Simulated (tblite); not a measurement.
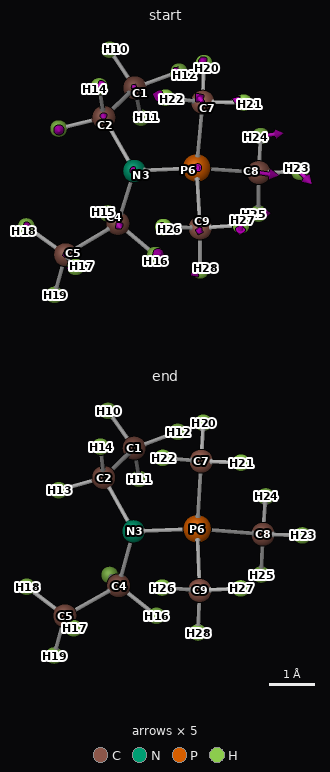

The structure of C₇H₁₉NP (charge +1) before (top) and after (bottom) a relaxation, at one scale. The purple arrows give the displacements, 5 times their true length.

The picture is a ball-and-stick view, seen from a free direction.

Computed with tblite, GFN2-xTB geometry optimisation, gas phase. 

Question: Describe what moved and what it gained.

Answer: Over 51 geometry steps the energy falls by 15.5 kJ/mol. The atom that moves furthest after the best rigid fit is H24 (0.11 Å). Largest moves by element: H 0.11 Å, C 0.10 Å, P 0.04 Å, N 0.03 Å. Some distances before and after: P6–C8 1.769 → 1.826 Å, P6–C7 1.773 → 1.805 Å, N3–C4 1.446 → 1.468 Å, C1–H12 1.105 → 1.089 Å. Among the angles between lasting bonds that change: N3–P6–C8 111.1° → 115.6°, H15–C4–H16 104.3° → 107.5°, N3–C2–H13 110.0° → 106.9°.
